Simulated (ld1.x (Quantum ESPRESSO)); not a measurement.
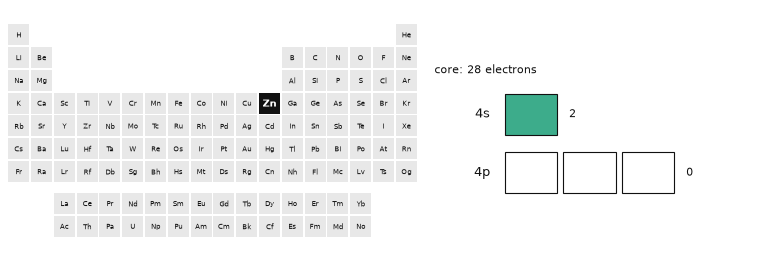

Fig. 1: Left, the place of zinc in the periodic table; right, the valence shells of the reference configuration: a box for each of the 2l + 1 orbitals, shaded by the share of the shell that is filled, with the electron count at the right.

# Zn: pseudopotential generation (part 1 of 2)

Zinc (Zn, Z = 30), core [Ar] 3d10, reference valence 4s2 4p0, valence charge 2. Computed at this level: ultrasoft potential, revPBE, fully relativistic, made with ld1.x (Quantum ESPRESSO) 7.5.

**The input**
```
 &input
   title='Zn', zed=30., rel=2, dft='REVPBE', iswitch=3,
   config='[Ar] 3d10 4s2 4p0 4d-2', rel_dist='average',
   nld=5, rlderiv=2.50, eminld=-2.0, emaxld=5.0, deld=0.02
 /
 &inputp
   pseudotype=3, tm=.true., lloc=-1, rcloc=1.75,
   nlcc=.false.,
   which_augfun='PSQ', rmatch_augfun=1.85,
   file_pseudopw='Zn.UPF', file_wfcaegen='ae.wfc', file_wfcncgen='nc.wfc', file_beta='beta', file_chi='chi', file_wfcusgen='us.wfc'
 /
6
4S  1  0   2.00   0.00  1.70  2.25  0.0
4S  1  0   0.00   0.35  1.70  2.25  0.0
4P  2  1   0.00   0.00  1.65  2.25  0.0
4P  2  1   0.00   0.35  1.65  2.25  0.0
4D  3  2  -2.00   0.50  1.70  2.30  0.0
4D  3  2  -2.00   2.30  1.70  2.30  0.0
 &test
   configts(1)='4s2 4p0'
 /
```

**Input of the test run**
```
 &input
   title='Zn', zed=30., rel=2, dft='REVPBE', iswitch=2,
   config='[Ar] 3d10 4s2 4p0 4d-2', rel_dist='average'
 /
 &test
   file_pseudo='Zn.UPF', nconf=6,
   configts(1)='4s2 4p0',
   configts(2)='4s1 4p0',
   configts(3)='4s1.5 4p0',
   configts(4)='4s1 4p1',
   configts(5)='4s0 4p1',
   configts(6)='4s0 4p2'
 /
```

Command:
```bash
ld1.x < Zn.in > Zn.out
```

**Output**
```
     Program LD1 v.7.5
     --------------------------- All-electron run ----------------------------

     Zn
     dirac relativistic calculation

     atomic number is 30.00
     dft =REVPBE   lsd =0 sic =0 latt =0  beta=0.20 tr2=1.0E-14
     Exchange-correlation= REVPBE
                           (   1   4   4   4   0   0   0)
     mesh =1201 r(mesh) =  99.36527 a.u. xmin = -7.00 dx = 0.01250
     1 Ry =  13.60569312 eV, c = 137.03599908

     n l j   nl                  e(Ry)          e(Ha)          e(eV)
     Spin orbit split results
     1 0 0.5 1S 1( 2.00)      -699.9918      -349.9959     -9523.8734
     2 0 0.5 2S 1( 2.00)       -85.1122       -42.5561     -1158.0109
     2 1 0.5 2P 1( 2.00)       -74.9363       -37.4682     -1019.5608
     2 1 1.5 2P 1( 4.00)       -73.1820       -36.5910      -995.6915
     3 0 0.5 3S 1( 2.00)        -9.4986        -4.7493      -129.2347
     3 1 0.5 3P 1( 2.00)        -6.2784        -3.1392       -85.4225
     3 1 1.5 3P 1( 4.00)        -6.0535        -3.0267       -82.3616
     3 2 1.5 3D 1( 4.00)        -0.7564        -0.3782       -10.2907
     3 2 2.5 3D 1( 6.00)        -0.7302        -0.3651        -9.9344
     4 0 0.5 4S 1( 2.00)        -0.4334        -0.2167        -5.8968
     4 1 0.5 4P 1( 0.00)        -0.0828        -0.0414        -1.1262
     4 1 1.5 4P 1( 0.00)        -0.0787        -0.0393        -1.0703
     Averaged results
     1 0     1S 1( 2.00)      -699.9918      -349.9959     -9523.8734
     2 0     2S 1( 2.00)       -85.1122       -42.5561     -1158.0109
     2 1     2P 1( 6.00)       -73.7668       -36.8834     -1003.6479
     3 0     3S 1( 2.00)        -9.4986        -4.7493      -129.2347
     3 1     3P 1( 6.00)        -6.1285        -3.0642       -83.3819
     3 2     3D 1(10.00)        -0.7406        -0.3703       -10.0769
     4 0     4S 1( 2.00)        -0.4334        -0.2167        -5.8968
     4 1     4P 1( 0.00)        -0.0800        -0.0400        -1.0890

     final scf error:  7.8E-15 reached in  28 iterations

     Etot =   -3592.478778 Ry,   -1796.239389 Ha,  -48878.163798 eV

     Ekin =    3659.230807 Ry,    1829.615403 Ha,   49786.371425 eV
     Encl =   -8666.523406 Ry,   -4333.261703 Ha, -117914.057900 eV
     Eh   =    1558.280290 Ry,     779.140145 Ha,   21201.483432 eV
     Exc  =    -143.466469 Ry,     -71.733235 Ha,   -1951.960755 eV

     normalization and overlap integrals

     s(1S/1S) =  1.000000  <r> =   0.0503  <r2> =    0.0034  r(max) =   0.0329
     s(2S/2S) =  1.000000  <r> =   0.2259  <r2> =    0.0603  r(max) =   0.1894
     s(2P/2P) =  1.000000  <r> =   0.1959  <r2> =    0.0472  r(max) =   0.1513
     s(2P/2P) =  1.000000  <r> =   0.1993  <r2> =    0.0487  r(max) =   0.1532
     s(3S/3S) =  1.000000  <r> =   0.6808  <r2> =    0.5358  r(max) =   0.5908
     s(3P/3P) =  1.000000  <r> =   0.7060  <r2> =    0.5892  r(max) =   0.5835
     s(3P/3P) =  1.000000  <r> =   0.7168  <r2> =    0.6074  r(max) =   0.5983
     s(3D/3D) =  1.000000  <r> =   0.9060  <r2> =    1.1170  r(max) =   0.5620
     s(3D/3D) =  1.000000  <r> =   0.9147  <r2> =    1.1409  r(max) =   0.5691
     s(4S/4S) =  1.000000  <r> =   2.6615  <r2> =    8.3465  r(max) =   2.0882
     s(4P/4P) =  1.000000  <r> =   4.4161  <r2> =   24.2084  r(max) =   3.0383
     s(4P/4P) =  1.000000  <r> =   4.5096  <r2> =   25.2338  r(max) =   3.1152

     ------------------------ End of All-electron run ------------------------

     --------------------- Generating US pseudopotential ---------------------

      Generating local potential from pseudized AE potential:
      Matching radius rcloc =   1.7500

      Local pseudo, rcloc= 1.731 Estimated cut-off energy=     8.23 Ry

     Fully relativistic calculation: |psi|^2

     Wfc 4S LC norm =  0.99996265 SC norm =  0.00003482 missing  0.00000253

     Wfc 4P LC norm =  0.99998655 SC norm =  0.00001318 missing  0.00000028

     Wfc 4P LC norm =  0.99998713 SC norm =  0.00000952 missing  0.00000335
      Wfc-us  4S rcutus= 2.223  Estimated cut-off energy=     9.13 Ry
      Wfc-us  4S rcutus= 2.223  Estimated cut-off energy=    10.68 Ry
      Wfc-us  4P rcutus= 2.223  Estimated cut-off energy=    14.57 Ry
      Wfc-us  4P rcutus= 2.223  Estimated cut-off energy=    14.53 Ry
      Wfc-us  4P rcutus= 2.223  Estimated cut-off energy=    15.17 Ry
      Wfc-us  4P rcutus= 2.223  Estimated cut-off energy=    15.11 Ry
      Wfc-us  4D rcutus= 2.279  Estimated cut-off energy=    19.39 Ry
      Wfc-us  4D rcutus= 2.279  Estimated cut-off energy=    19.36 Ry
      Wfc-us  4D rcutus= 2.279  Estimated cut-off energy=    21.76 Ry
      Wfc-us  4D rcutus= 2.279  Estimated cut-off energy=    21.74 Ry

     Q pseudized with Bessel functions
     Expected ecutrho=     116.3169 due to l1=  2   l2=  2

     ------------------- End of pseudopotential generation -------------------

     --------------------------- All-electron run ----------------------------

     Zn
     dirac relativistic calculation

     atomic number is 30.00
     dft =REVPBE   lsd =0 sic =0 latt =0  beta=0.20 tr2=1.0E-14
     Exchange-correlation= REVPBE
                           (   1   4   4   4   0   0   0)
     mesh =1201 r(mesh) =  99.36527 a.u. xmin = -7.00 dx = 0.01250
     1 Ry =  13.60569312 eV, c = 137.03599908

     n l j   nl                  e(Ry)          e(Ha)          e(eV)
     Spin orbit split results
     1 0 0.5 1S 1( 2.00)      -699.9918      -349.9959     -9523.8734
     2 0 0.5 2S 1( 2.00)       -85.1122       -42.5561     -1158.0109
     2 1 0.5 2P 1( 2.00)       -74.9363       -37.4682     -1019.5608
     2 1 1.5 2P 1( 4.00)       -73.1820       -36.5910      -995.6915
     3 0 0.5 3S 1( 2.00)        -9.4986        -4.7493      -129.2347
     3 1 0.5 3P 1( 2.00)        -6.2784        -3.1392       -85.4225
     3 1 1.5 3P 1( 4.00)        -6.0535        -3.0267       -82.3616
     3 2 1.5 3D 1( 4.00)        -0.7564        -0.3782       -10.2907
     3 2 2.5 3D 1( 6.00)        -0.7302        -0.3651        -9.9344
     4 0 0.5 4S 1( 2.00)        -0.4334        -0.2167        -5.8968
     4 1 0.5 4P 1( 0.00)        -0.0828        -0.0414        -1.1262
     4 1 1.5 4P 1( 0.00)        -0.0787        -0.0393        -1.0703
     Averaged results
     1 0     1S 1( 2.00)      -699.9918      -349.9959     -9523.8734
     2 0     2S 1( 2.00)       -85.1122       -42.5561     -1158.0109
     2 1     2P 1( 6.00)       -73.7668       -36.8834     -1003.6479
     3 0     3S 1( 2.00)        -9.4986        -4.7493      -129.2347
     3 1     3P 1( 6.00)        -6.1285        -3.0642       -83.3819
     3 2     3D 1(10.00)        -0.7406        -0.3703       -10.0769
     4 0     4S 1( 2.00)        -0.4334        -0.2167        -5.8968
     4 1     4P 1( 0.00)        -0.0800        -0.0400        -1.0890

     final scf error:  7.8E-15 reached in  28 iterations

     Etot =   -3592.478778 Ry,   -1796.239389 Ha,  -48878.163798 eV

     Ekin =    3659.230807 Ry,    1829.615403 Ha,   49786.371425 eV
     Encl =   -8666.523406 Ry,   -4333.261703 Ha, -117914.057900 eV
     Eh   =    1558.280290 Ry,     779.140145 Ha,   21201.483432 eV
     Exc  =    -143.466469 Ry,     -71.733235 Ha,   -1951.960755 eV

     normalization and overlap integrals

     s(1S/1S) =  1.000000  <r> =   0.0503  <r2> =    0.0034  r(max) =   0.0329
     s(2S/2S) =  1.000000  <r> =   0.2259  <r2> =    0.0603  r(max) =   0.1894
     s(2P/2P) =  1.000000  <r> =   0.1959  <r2> =    0.0472  r(max) =   0.1513
     s(2P/2P) =  1.000000  <r> =   0.1993  <r2> =    0.0487  r(max) =   0.1532
     s(3S/3S) =  1.000000  <r> =   0.6808  <r2> =    0.5358  r(max) =   0.5908
     s(3P/3P) =  1.000000  <r> =   0.7060  <r2> =    0.5892  r(max) =   0.5835
     s(3P/3P) =  1.000000  <r> =   0.7168  <r2> =    0.6074  r(max) =   0.5983
     s(3D/3D) =  1.000000  <r> =   0.9060  <r2> =    1.1170  r(max) =   0.5620
     s(3D/3D) =  1.000000  <r> =   0.9147  <r2> =    1.1409  r(max) =   0.5691
     s(4S/4S) =  1.000000  <r> =   2.6615  <r2> =    8.3465  r(max) =   2.0882
     s(4P/4P) =  1.000000  <r> =   4.4161  <r2> =   24.2084  r(max) =   3.0383
     s(4P/4P) =  1.000000  <r> =   4.5096  <r2> =   25.2338  r(max) =   3.1152

     ------------------------ End of All-electron run ------------------------

     Computing logarithmic derivative in   2.50321
     Computing logarithmic derivative in   2.50321
     Computing the partial wave expansion
     R is outside the sphere for l=    0 j= 0.50
     R is outside the sphere for l=    0 j= 0.50
     R is outside the sphere for l=    1 j= 0.50
     R is outside the sphere for l=    1 j= 0.50
     R is outside the sphere for l=    1 j= 1.50
     R is outside the sphere for l=    1 j= 1.50
     R is outside the sphere for l=    2 j= 1.50
     R is outside the sphere for l=    2 j= 1.50
     R is outside the sphere for l=    2 j= 2.50
     R is outside the sphere for l=    2 j= 2.50

     ---------------------- Testing the pseudopotential ----------------------

     Zn
     dirac relativistic calculation

     atomic number is 30.00   valence charge is  2.00
     dft =REVPBE   lsd =0 sic =0 latt =0  beta=0.20 tr2=1.0E-14
     mesh =1201 r(mesh) =  99.36527 xmin = -7.00 dx = 0.01250

     n l  j  nl             e AE (Ry)       e PS (Ry)    De AE-PS (Ry)
     1 0 0.5 4S   1( 2.00)       -0.43340       -0.43340        0.00000
     2 1 0.5 4P   1( 0.00)       -0.08278       -0.08278       -0.00000
     2 1 1.5 4P   1( 0.00)       -0.07867       -0.07867        0.00000

     eps = 4.1E-15  iter =  3

     Etot =   -3592.478778 Ry,   -1796.239389 Ha,  -48878.163798 eV
     Etotps =    -2.017981 Ry,      -1.008990 Ha,     -27.456028 eV

     Ekin =       0.691514 Ry,       0.345757 Ha,       9.408524 eV
     Encl =      -4.074204 Ry,      -2.037102 Ha,     -55.432369 eV
     Ehrt =       1.362567 Ry,       0.681283 Ha,      18.538664 eV
     Ecxc =      -0.769486 Ry,      -0.384743 Ha,     -10.469395 eV
     Epseu=       0.771629 Ry,       0.385815 Ha,      10.498548 eV

     ---------------------- End of pseudopotential test ----------------------
```

**Output of the test run (extracts)**
```
     ---------------------- Testing the pseudopotential ----------------------

     Zn
     dirac relativistic calculation

     atomic number is 30.00   valence charge is  2.00
     dft =REVPBE   lsd =0 sic =0 latt =0  beta=0.20 tr2=1.0E-14
     mesh =1201 r(mesh) =  99.36527 xmin = -7.00 dx = 0.01250

     n l  j  nl             e AE (Ry)       e PS (Ry)    De AE-PS (Ry)
     1 0 0.5 4S   1( 2.00)       -0.43340       -0.43340        0.00000
     2 1 0.5 4P   1( 0.00)       -0.08278       -0.08278       -0.00000
     2 1 1.5 4P   1( 0.00)       -0.07867       -0.07867        0.00000

     eps = 4.1E-15  iter =  3

     Etot =   -3592.478778 Ry,   -1796.239389 Ha,  -48878.163799 eV
     Etotps =    -2.017981 Ry,      -1.008990 Ha,     -27.456028 eV

     Ekin =       0.691514 Ry,       0.345757 Ha,       9.408524 eV
     Encl =      -4.074204 Ry,      -2.037102 Ha,     -55.432369 eV
     Ehrt =       1.362567 Ry,       0.681283 Ha,      18.538664 eV
     Ecxc =      -0.769486 Ry,      -0.384743 Ha,     -10.469395 eV
     Epseu=       0.771629 Ry,       0.385815 Ha,      10.498548 eV

     ---------------------- End of pseudopotential test ----------------------

     ---------------------- Testing the pseudopotential ----------------------

     Zn
     dirac relativistic calculation

     atomic number is 30.00   valence charge is  2.00
     dft =REVPBE   lsd =0 sic =0 latt =0  beta=0.20 tr2=1.0E-14
     mesh =1201 r(mesh) =  99.36527 xmin = -7.00 dx = 0.01250

     n l  j  nl             e AE (Ry)       e PS (Ry)    De AE-PS (Ry)
     1 0 0.5 4S   1( 1.00)       -1.01767       -1.01643       -0.00124
     2 1 0.5 4P   1( 0.00)       -0.57032       -0.56596       -0.00436
     2 1 1.5 4P   1( 0.00)       -0.56155       -0.55705       -0.00450

     eps = 6.5E-15  iter = 35

     Etot =   -3591.760275 Ry,   -1795.880137 Ha,  -48868.388069 eV
     Etotps =    -1.298537 Ry,      -0.649269 Ha,     -17.667501 eV
     dEtot_ae =       0.718503 Ry
     dEtot_ps =       0.719443 Ry,   Delta E=      -0.000941 Ry

     Ekin =       0.445484 Ry,       0.222742 Ha,       6.061120 eV
     Encl =      -2.246275 Ry,      -1.123138 Ha,     -30.562131 eV
     Ehrt =       0.375812 Ry,       0.187906 Ha,       5.113185 eV
     Ecxc =      -0.352094 Ry,      -0.176047 Ha,      -4.790487 eV
     Epseu=       0.478536 Ry,       0.239268 Ha,       6.510812 eV

     ---------------------- End of pseudopotential test ----------------------

     ---------------------- Testing the pseudopotential ----------------------

     Zn
     dirac relativistic calculation

     atomic number is 30.00   valence charge is  2.00
     dft =REVPBE   lsd =0 sic =0 latt =0  beta=0.20 tr2=1.0E-14
     mesh =1201 r(mesh) =  99.36527 xmin = -7.00 dx = 0.01250

     n l  j  nl             e AE (Ry)       e PS (Ry)    De AE-PS (Ry)
     1 0 0.5 4S   1( 1.50)       -0.71501       -0.71665        0.00164
     2 1 0.5 4P   1( 0.00)       -0.31150       -0.31091       -0.00059
     2 1 1.5 4P   1( 0.00)       -0.30493       -0.30426       -0.00067

     eps = 6.0E-15  iter = 31

     Etot =   -3592.192647 Ry,   -1796.096324 Ha,  -48874.270798 eV
     Etotps =    -1.731396 Ry,      -0.865698 Ha,     -23.556838 eV
     dEtot_ae =       0.286130 Ry
     dEtot_ps =       0.286585 Ry,   Delta E=      -0.000455 Ry

     Ekin =       0.594527 Ry,       0.297264 Ha,       8.088958 eV
     Encl =      -3.221517 Ry,      -1.610758 Ha,     -43.830967 eV
     Ehrt =       0.809081 Ry,       0.404540 Ha,      11.008105 eV
     Ecxc =      -0.563249 Ry,      -0.281625 Ha,      -7.663396 eV
     Epseu=       0.649762 Ry,       0.324881 Ha,       8.840461 eV

     ---------------------- End of pseudopotential test ----------------------
```

(Continued in part 2.) Outcome of the run: generated, with a ghost state.

Time and hardware: the run behind this took 6.6 s of wall time on one thread (processor not recorded).
